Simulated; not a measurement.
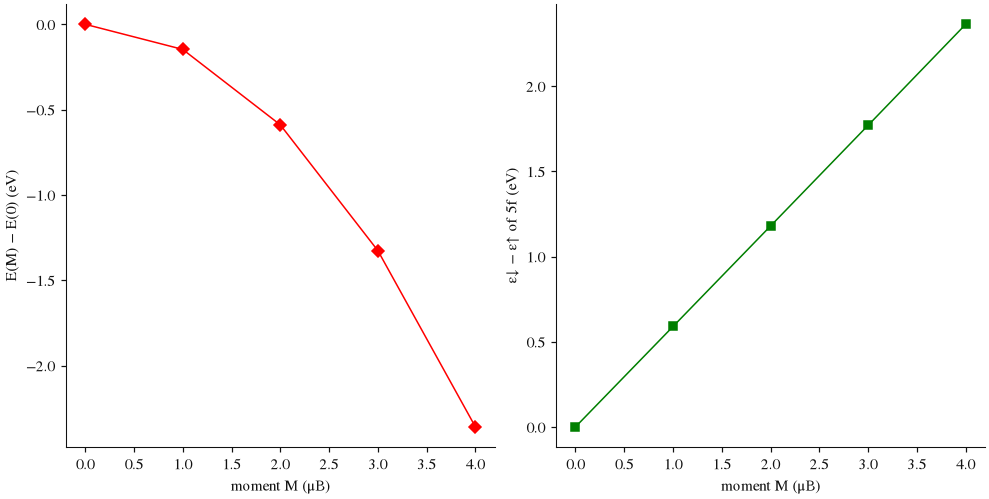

For Es³⁺ in [Rn] 5f10, the spin moment of the 5f shell is fixed at a series of values. The calculation used the in-house radial solver at this level: scalar-relativistic Kohn-Sham, PBEsol, spin-polarised, spherical densities, finite nucleus. The plot shows the energy and the exchange splitting.

**Describe both curves.**

The energy falls with the moment, to −2.36 eV at M = 4 μB, the largest moment run, in line with Hund's first rule (at fractional spins the functional's fractional-spin error adds to the fall). A fit E = −I M²/4 gives an exchange integral I of about 0.59 eV, and the exchange splitting grows nearly in proportion to M, to 2.36 eV (0.59 eV per μB).

Cost: 5 timed runs behind this needed 0.32 to 0.34 s of wall time each (median 0.33 s), on one thread (processor not recorded).
